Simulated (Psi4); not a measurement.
Si$_{3}$NH$_{9}$: excited-state calculation

Si$_{3}$NH$_{9}$, computed with TDA (BHLYP)/cc-pVDZ, RKS (Psi4 1.11).

The geometry comes from this level: PBE0-D4/def2-TZVP.

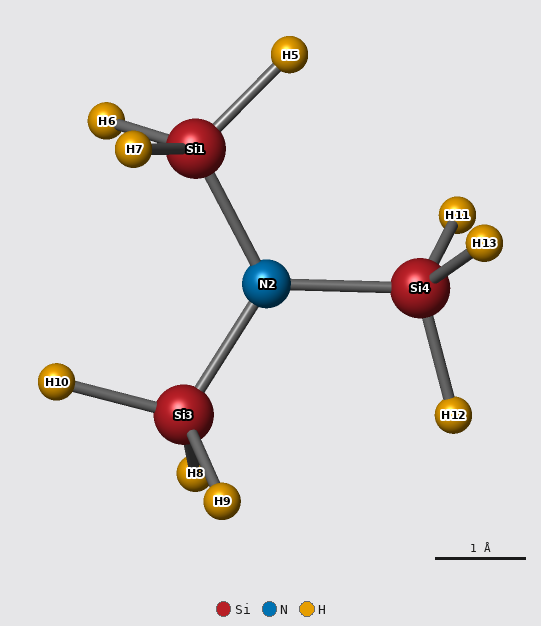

The structure as given in the input (ball-and-stick view, seen on its broad side; atoms are numbered from 1 in the order of the input). Bond lengths as drawn: H–Si 1.49 Å and N–Si 1.74 Å.

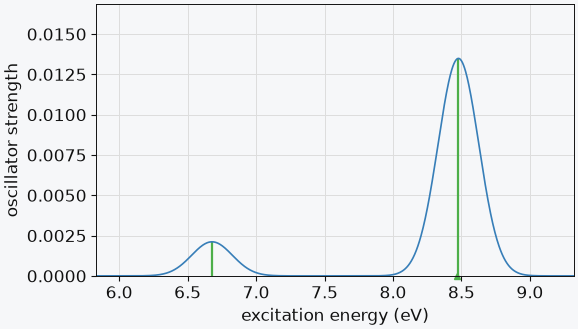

Computed excitations as sticks (degenerate states added up, dark ones marked on the axis), with a Gaussian envelope of 0.35 eV full width at half maximum, scaled to the tallest. Of the 4 states the lowest lies at 6.68 eV (f = 0.002); the strongest line is at 8.48 eV, or 146 nm (f = 0.013).

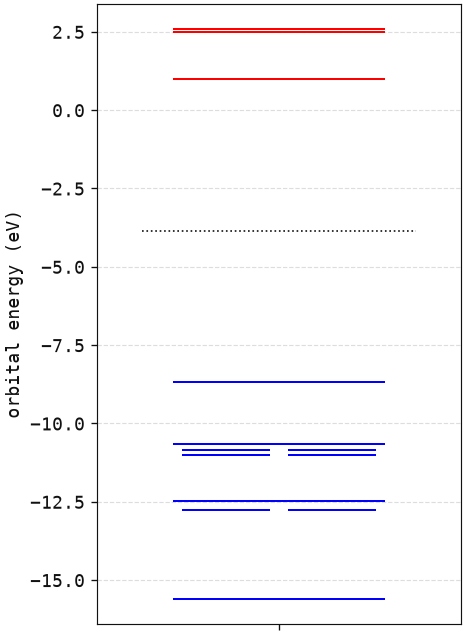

Orbital energies near the frontier; the dotted line parts filled from empty levels, and levels within 0.02 eV of each other stand side by side. Highest filled −8.68 eV, lowest empty 0.99 eV, 9.67 eV apart.

These pictures come from the run below.

The input (job.dat)
```python
memory 1600 mb

molecule {
  Si    -0.519450     1.440730    -0.815850
  N     -0.000690    -0.000090     0.000350
  Si     0.784860     0.112060     1.543580
  Si    -0.265590    -1.552910    -0.727470
  H     -1.148110     1.019270    -2.096710
  H     -1.512750     2.195720    -0.007190
  H      0.625850     2.343510    -1.105390
  H      0.020170    -0.607680     2.596110
  H      2.158120    -0.455830     1.496860
  H      0.862760     1.555850     1.894200
  H     -1.713780    -1.813530    -0.940290
  H      0.285610    -2.575110     0.202450
  H      0.422990    -1.661990    -2.040670
  symmetry c1
}

set basis cc-pVDZ
set puream true
set scf_type df
set dft_radial_points 99
set dft_spherical_points 590
set df_basis_scf cc-pvtz-jkfit
set save_jk true

from psi4.driver.procrouting.response.scf_response import tdscf_excitations
energy_value, wavefunction = energy('bhhlyp', return_wfn=True)
states = tdscf_excitations(wavefunction, states=4, tda=True)
```

Command:
```bash
psi4 -n 1 job.dat job.out
```

The program's output
```
Psi4 1.11 release

   => Loading Basis Set <=

    Name: CC-PVDZ
    Role: ORBITAL
    Keyword: BASIS

         ---------------------------------------------------------
                                   SCF
                              RKS Reference
                        1 Threads,   1525 MiB Core
         ---------------------------------------------------------

  ==> Geometry <==

    Molecular point group: c1
    Full point group: C1

    Geometry (in Angstrom), charge = 0, multiplicity = 1:

       Center              X                  Y                   Z               Mass
    ------------   -----------------  -----------------  -----------------  -----------------
         SI          -0.519320741260     1.440771174658    -0.815957847529    27.976926534650
         N           -0.000560741260    -0.000048825342     0.000242152471    14.003074004430
         SI           0.784989258740     0.112101174658     1.543472152471    27.976926534650
         SI          -0.265460741260    -1.552868825342    -0.727577847529    27.976926534650
         H           -1.147980741260     1.019311174658    -2.096817847529     1.007825032230
         H           -1.512620741260     2.195761174658    -0.007297847529     1.007825032230
         H            0.625979258740     2.343551174658    -1.105497847529     1.007825032230
         H            0.020299258740    -0.607638825342     2.596002152471     1.007825032230
         H            2.158249258740    -0.455788825342     1.496752152471     1.007825032230
         H            0.862889258740     1.555891174658     1.894092152471     1.007825032230
         H           -1.713650741260    -1.813488825342    -0.940397847529     1.007825032230
         H            0.285739258740    -2.575068825342     0.202342152471     1.007825032230
         H            0.423119258740    -1.661948825342    -2.040777847529     1.007825032230

  Running in c1 symmetry.

  Rotational constants: A =      0.10378  B =      0.10377  C =      0.05485 [cm^-1]
  Rotational constants: A =   3111.11122  B =   3110.82941  C =   1644.24848 [MHz]
  Nuclear repulsion =  292.486262553161453

  Charge       = 0
  Multiplicity = 1
  Electrons    = 58
  Nalpha       = 29
  Nbeta        = 29

  ==> Algorithm <==

  SCF Algorithm Type is DF.
  DIIS enabled.
  MOM disabled.
  Fractional occupation disabled.
  Guess Type is SAD.
  Energy threshold   = 1.00e-06
  Density threshold  = 1.00e-06
  Integral threshold = 1.00e-12

  ==> Primary Basis <==

  Basis Set: CC-PVDZ
    Blend: CC-PVDZ
    Number of shells: 57
    Number of basis functions: 113
    Number of Cartesian functions: 117
    Spherical Harmonics?: true
    Max angular momentum: 2

  ==> DFT Potential <==

   => LibXC <=

    Version 7.1.2

   => Composite Functional: BHANDHLYP <=

    BHandHLYP Hyb-GGA Exchange-Correlation Functional

    Defined through Gaussian implementation.

    Deriv               =              1
    GGA                 =           TRUE
    Meta                =          FALSE

    Exchange Hybrid     =           TRUE
    MP2 Hybrid          =          FALSE

   => Exchange Functionals <=

    0.5000         Becke 88

   => Exact (HF) Exchange <=

    0.5000               HF

   => Correlation Functionals <=

    1.0000   Lee, Yang & Parr

   => LibXC Density Thresholds  <==

    XC_HYB_GGA_XC_BHANDHLYP:  1.00E-15

   => Molecular Quadrature <=

    Radial Scheme          =       TREUTLER
    Pruning Scheme         =           NONE
    Nuclear Scheme         =       TREUTLER

    Blocking Scheme        =         OCTREE
    BS radius alpha        =              1
    Pruning alpha          =              1
    Radial Points          =             99
    Spherical Points       =            590
    Total Points           =         711866
    Total Blocks           =           4942
    Max Points             =            256
    Max Functions          =            113
    Weights Tolerance      =       1.00E-15

   => Loading Basis Set <=

    Name: CC-PVTZ-JKFIT
    Role: JKFIT
    Keyword: DF_BASIS_SCF

  ==> Integral Setup <==

  DFHelper Memory: AOs need 0.074 GiB; user supplied 0.074 GiB.
  SCF_SUBTYPE=INCORE selected. In-core MEM_DF algorithm will be used.
  Using in-core AOs.

  ==> MemDFJK: Density-Fitted J/K Matrices <==

    J tasked:                   Yes
    K tasked:                   Yes
    wK tasked:                   No
    Memory [MiB]:                75
    Algorithm:                 Core
    Schwarz Cutoff:           1E-12
    Mask sparsity (%):       0.9711
    Fitting Condition:        1E-10

   => Auxiliary Basis Set <=

  Basis Set: CC-PVTZ-JKFIT
    Blend: CC-PVTZ-JKFIT
    Number of shells: 226
    Number of basis functions: 712
    Number of Cartesian functions: 846
    Spherical Harmonics?: true
    Max angular momentum: 4

  Cached 50.0% of DFT collocation blocks in 0.985 [GiB].

  Minimum eigenvalue in the overlap matrix is 9.5753790135E-03.
  Reciprocal condition number of the overlap matrix is 1.9151388211E-03.
    Using symmetric orthogonalization.

  ==> Pre-Iterations <==

  SCF Guess: Superposition of Atomic Densities via on-the-fly atomic UHF (no occupation information).

   -------------------------
    Irrep   Nso     Nmo
   -------------------------
     A        113     113
   -------------------------
    Total     113     113
   -------------------------

  ==> Iterations <==

                           Total Energy        Delta E     RMS |[F,P]|

   @DF-RKS iter SAD:  -928.07638825480512   -9.28076e+02   0.00000e+00
   @DF-RKS iter   1:  -928.45826534132982   -3.81877e-01   5.40146e-03 ADIIS/DIIS
   @DF-RKS iter   2:  -928.34423590718472    1.14029e-01   6.78410e-03 ADIIS/DIIS
   @DF-RKS iter   3:  -928.63201918855691   -2.87783e-01   3.55829e-04 ADIIS/DIIS
   @DF-RKS iter   4:  -928.63287684858665   -8.57660e-04   5.47506e-05 DIIS
   @DF-RKS iter   5:  -928.63290855462071   -3.17060e-05   8.95834e-06 DIIS
   @DF-RKS iter   6:  -928.63290943500442   -8.80384e-07   1.19651e-06 DIIS
   @DF-RKS iter   7:  -928.63290945807512   -2.30707e-08   1.13356e-07 DIIS
  Energy and wave function converged.

  ==> Post-Iterations <==

   Electrons on quadrature grid:
      Ntotal   =   58.0000052522 ; deviation = 5.252e-06

    Orbital Energies [Eh]
    ---------------------

    Doubly Occupied:

       1A    -67.179338     2A    -67.179333     3A    -67.179327
       4A    -14.784419     5A     -5.633284     6A     -5.633279
       7A     -5.633268     8A     -3.897430     9A     -3.897409
      10A     -3.897404    11A     -3.896401    12A     -3.896395
      13A     -3.896386    14A     -3.895923    15A     -3.895917
      16A     -3.895913    17A     -0.963075    18A     -0.641579
      19A     -0.641573    20A     -0.573526    21A     -0.468579
      22A     -0.468571    23A     -0.458828    24A     -0.404885
      25A     -0.404858    26A     -0.399025    27A     -0.399014
      28A     -0.391155    29A     -0.318977

    Virtual:

      30A      0.036200    31A      0.091908    32A      0.095019
      33A      0.095048    34A      0.095601    35A      0.095630
      36A      0.112372    37A      0.112379    38A      0.118038
      39A      0.153319    40A      0.166858    41A      0.166886
      42A      0.291114    43A      0.296663    44A      0.296691
      45A      0.323322    46A      0.323335    47A      0.340646
      48A      0.343870    49A      0.343888    50A      0.368704
      51A      0.421388    52A      0.421397    53A      0.428311
      54A      0.428334    55A      0.449608    56A      0.452694
      57A      0.486371    58A      0.515977    59A      0.515995
      60A      0.535821    61A      0.535838    62A      0.588240
      63A      0.592347    64A      0.635666    65A      0.635699
      66A      0.645837    67A      0.694525    68A      0.694534
      69A      0.894014    70A      0.923466    71A      0.923493
      72A      0.935003    73A      0.955999    74A      0.956055
      75A      1.009729    76A      1.009779    77A      1.025895
      78A      1.081610    79A      1.261333    80A      1.261367
      81A      1.318740    82A      1.319946    83A      1.319967
      84A      1.392176    85A      1.423042    86A      1.423071
      87A      1.472465    88A      1.571122    89A      1.571203
      90A      1.577560    91A      1.665940    92A      1.666028
      93A      1.683422    94A      1.683478    95A      1.707631
      96A      1.772131    97A      1.772263    98A      1.831245
      99A      1.831335   100A      1.961517   101A      1.974574
     102A      1.974598   103A      2.024203   104A      2.024282
     105A      2.071780   106A      2.114197   107A      2.114234
     108A      2.121117   109A      2.161896   110A      2.161933
     111A      2.410372   112A      2.410401   113A      2.467093

    Final Occupation by Irrep:
              A
    DOCC [    29 ]
    NA   [    29 ]
    NB   [    29 ]

  @DF-RKS Final Energy:  -928.63290945807512

   => Energetics <=

    Nuclear Repulsion Energy =            292.4862625531614526
    One-Electron Energy =               -1865.6528582829600964
    Two-Electron Energy =                 682.1558262023014549
    DFT Exchange-Correlation Energy =     -37.6221399305778519
    Empirical Dispersion Energy =           0.0000000000000000
    VV10 Nonlocal Energy =                  0.0000000000000000
    Total Energy =                       -928.6329094580751189

Computation Completed

Properties will be evaluated at   0.000000,   0.000000,   0.000000 [a0]

Properties computed using the SCF density matrix

 Multipole Moments:

 ------------------------------------------------------------------------------------
     Multipole            Electronic (a.u.)      Nuclear  (a.u.)        Total (a.u.)
 ------------------------------------------------------------------------------------

 L = 1.  Multiply by 2.5417464519 to convert [e a0] to [Debye]
 Dipole X            :         -0.0016444            0.0019030            0.0002586
 Dipole Y            :         -0.0006727            0.0005445           -0.0001282
 Dipole Z            :          0.0017710           -0.0015026            0.0002683
 Magnitude           :                                                    0.0003941

 ------------------------------------------------------------------------------------

	total time  =         34 seconds =       0.57 minutes

******************************************************************************************
**********                               WARNING                                **********
**********       The names of excited state variables changed between 1.5       **********
**********     and 1.6. For a quick solution, remove the symmetry specifier     **********
**********   from the variable name. For full details, see 'Notes on Psivars'   **********
**********                        in the documentation.                         **********
******************************************************************************************

         ---------------------------------------------------------
                         TDSCF excitation energies
         ---------------------------------------------------------

  ==> Options <==

     Residual threshold  : 1.0000e-04
     Initial guess       : denominators
     Reference           : RHF
     Solver type         : TDA (Davidson)

  ==> Requested Excitations <==

      4 singlet states with A symmetry

  ==> Seeking the lowest 4 singlet states with A symmetry

                         Generalized Davidson Solver

  ==> Options <==

    Max number of iterations        = 60
    Eigenvector tolerance           = 1.0000e-04
    Max number of expansion vectors = 800

  => Iterations <=
                           Max[D[value]]     Max[|R|]   # vectors
  DavidsonSolver iter   1:   3.18424e-01  5.09924e-02     16
  DavidsonSolver iter   2:   6.72795e-03  1.34450e-02     20
  DavidsonSolver iter   3:   4.83574e-04  3.97808e-03     24
  DavidsonSolver iter   4:   6.31808e-05  1.72236e-03     28
  DavidsonSolver iter   5:   6.92776e-06  5.79082e-04     32
  DavidsonSolver iter   6:   7.66069e-07  2.83253e-04     35
  DavidsonSolver iter   7:   1.64759e-07  1.22030e-04     37
  DavidsonSolver iter   8:   2.64835e-08  7.69801e-05     39      Converged

******************************************************************************************
**********                               WARNING                                **********
**********  Length-gauge rotatory strengths are **NOT** gauge-origin invariant  **********
******************************************************************************************

                                    Excitation Energy         Total Energy        Oscillator Strength             Rotatory Strength
     #   Sym: GS->ES (Trans)        au              eV              au          au (length)    au (velocity)    au (length)    au (velocity)
    ---- -------------------- --------------- --------------- --------------- --------------- --------------- --------------- ---------------
     1        A->A (1 A)       0.24542         6.67813        -928.38749       0.0021          0.0124         -0.0000         -0.0000
     2        A->A (1 A)       0.31110         8.46548        -928.32181       0.0000          0.0000         -0.0021         -0.0017
     3        A->A (1 A)       0.31112         8.46599        -928.32179       0.0000          0.0000          0.0022          0.0019
     4        A->A (1 A)       0.31156         8.47803        -928.32135       0.0135          0.0082          0.0000          0.0000

Contributing excitations
Only contributions with abs(coeff) > 1.00e-01 will be printed:

Excited State    1 (1 A):   0.24542 au   185.66 nm f = 0.0021
  Sums of squares: Xssq =  1.000000e+00
     29a  ->  30a    -0.981072 (96.250%)

Excited State    2 (1 A):   0.31110 au   146.46 nm f = 0.0000
  Sums of squares: Xssq =  1.000000e+00
     29a  ->  32a    -0.935680 (87.550%)
     29a  ->  36a    -0.116717 ( 1.362%)
     29a  ->  37a     0.223318 ( 4.987%)
     29a  ->  41a     0.108842 ( 1.185%)

Excited State    3 (1 A):   0.31112 au   146.45 nm f = 0.0000
  Sums of squares: Xssq =  1.000000e+00
     29a  ->  33a    -0.933129 (87.073%)
     29a  ->  36a     0.224079 ( 5.021%)
     29a  ->  37a     0.116506 ( 1.357%)
     29a  ->  40a     0.108823 ( 1.184%)

Excited State    4 (1 A):   0.31156 au   146.24 nm f = 0.0135
  Sums of squares: Xssq =  1.000000e+00
     29a  ->  31a     0.978528 (95.752%)

******************************************************************************************
**********                               WARNING                                **********
**********       The names of excited state variables changed between 1.5       **********
**********     and 1.6. For a quick solution, remove the symmetry specifier     **********
**********   from the variable name. For full details, see 'Notes on Psivars'   **********
**********                        in the documentation.                         **********
******************************************************************************************

    Psi4 run time: 0:02:11.10
```

Results in brief

- outcome: converged
- total energy: −928.632909 hartree
- basis functions: 113
- HOMO: −8.68 eV
- LUMO: 0.99 eV
- dipole moment: 0.00 D
- lowest excitation: 6.68 eV
- hardware: 1 thread of Intel Xeon @ 2.50GHz (Skylake/Cascade Lake), 16 GiB of memory available, shared host
- wall time: 2.2 min
- peak memory: 1.4 GiB
